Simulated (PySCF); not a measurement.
Run report: SnH4O, frequency calculation

The run: frequency calculation of SnH4O. Method and program: RKS PBE0-D4/def2-TZVP, density fitting (PySCF 2.14.0).

The geometry comes from this level: PBE0-D4/def2-TZVP.

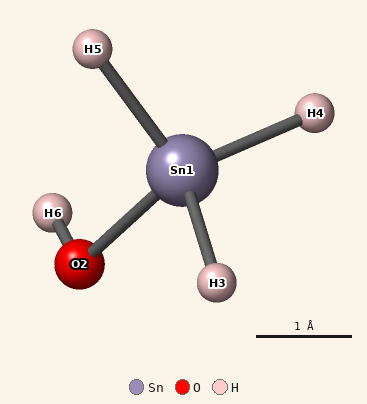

Figure 1. The structure as given in the input (ball-and-stick view, seen at a tilt; atoms are numbered from 1 in the order of the input). Sticks mark near contacts.

Input file:
```python
import json, numpy as np
from pyscf import gto, scf, dft, mp, cc
EV, BOHR = 27.211386245988, 0.529177210903
mol = gto.M(atom="""
Sn -0.738339 0.764471 -0.399549
O -0.259895 -0.715038 0.809866
H -0.831410 0.006870 -1.916538
H -2.235244 1.416057 0.107179
H 0.494740 1.945833 -0.325349
H -0.171389 -0.442199 1.725323
""", basis="def2-tzvp", ecp={"Sn": "def2-svp"}, charge=0, spin=0, max_memory=8670, verbose=0)
def mean_field(mol, dm=None):
    mf = dft.RKS(mol, xc="pbe0").density_fit()
    mf.conv_tol = 1e-9; mf.grids.level = 4
    mf.kernel(dm0=dm)
    if not mf.converged: mf = mf.newton().run(mf.mo_coeff, mf.mo_occ)
    assert mf.converged
    return mf
def d4(mol):
    from pyscf.dispersion.dftd4 import DFTD4Dispersion
    real = gto.M(atom=[(mol.atom_pure_symbol(i), mol.atom_coord(i)) for i in range(6)], unit='B', charge=mol.charge, spin=None, basis='def2-svp', verbose=0)
    r = DFTD4Dispersion(real, xc="pbe0", atm=True).get_dispersion(grad=True); return r["energy"], r["gradient"]
def energy_and_gradient(mol, dm=None):
    mf = mean_field(mol, dm); e, g = d4(mol)
    return mf, (mf.e_tot + e) * EV, (mf.nuc_grad_method().kernel()[:6] + g) * EV / BOHR
out = {}
from pyscf.hessian import thermo
mf = mean_field(mol); n = mol.natm; h = mf.Hessian().kernel(); x0 = mol.atom_coords()
for i in range(n):
    for a in range(3):
        g = []
        for s in (1, -1):
            x = x0.copy(); x[i, a] += s * 0.005; g.append(d4(mol.set_geom_(x, unit='B', inplace=False))[1])
        h[i, :, a, :] += (g[0] - g[1]) / 0.01
for i in range(n): h[i, i] -= h[i].sum(0)  # translational sum rule: the analytic Hessian lacks the grid's response
w = thermo.harmonic_analysis(mol, h, imaginary_freq=False)['freq_wavenumber']; r = w[w > 0] * 1.239842e-4; T = [298.15, 498.15, 698.15, 898.15]
print("Vibrations: " + " ".join(f"{a:.2f}" for a in w) + f" cm⁻¹, zero-point energy {r.sum() / 2:.6f} eV")
A = [r.sum() / 2 + 8.617333e-5 * t * np.log(1 - np.exp(-r / 8.617333e-5 / t)).sum() for t in T]
out.update(energy=(mf.e_tot + d4(mol)[0]) * EV, converged=True, hessian=(h.transpose(0, 2, 1, 3).reshape(3 * n, -1) * EV / BOHR**2).round(5).tolist(), temperatures=T, free_energy=A)
out['s2'] = mf.spin_square()[0]; out['nelec'] = mol.nelec
print(f"Total energy {out['energy']:.6f} eV, <S^2> {out['s2']:.4f}")
json.dump(out, open("out.json", "w"), default=float)
```

Hardware: 4 threads of Intel Xeon @ 2.50GHz, 180 GiB of memory available, shared host.

Run as:
```bash
OMP_NUM_THREADS=4 python run.py
```

Output:
```
Vibrations: 121.19 493.59 503.38 615.21 701.93 703.75 718.87 862.11 1937.70 1939.95 1985.93 3900.39 cm⁻¹, zero-point energy 0.897893 eV
Total energy -7942.233686 eV, <S^2> 0.0000
```

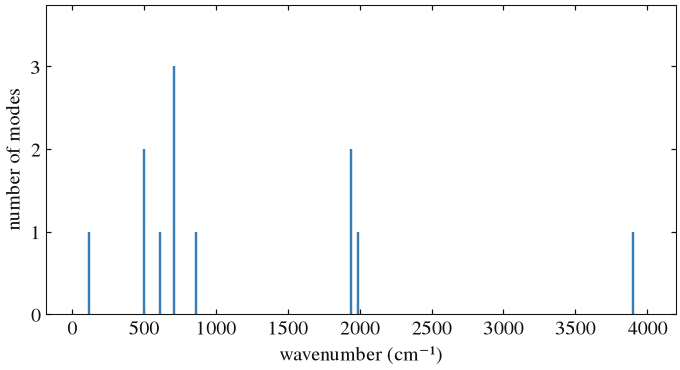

Figure 2. Harmonic vibrational wavenumbers from the force constants; neighbouring modes closer than 17 cm⁻¹ are counted in one stick. 12 modes from 121 to 3900 cm⁻¹, none imaginary.

Key numbers:

| quantity | value |
| --- | --- |
| outcome | converged |
| total energy | −7942.2337 eV |
| wall time | 1.9 min (CPU time 5.7 min) |
| peak memory | 1.4 GiB |
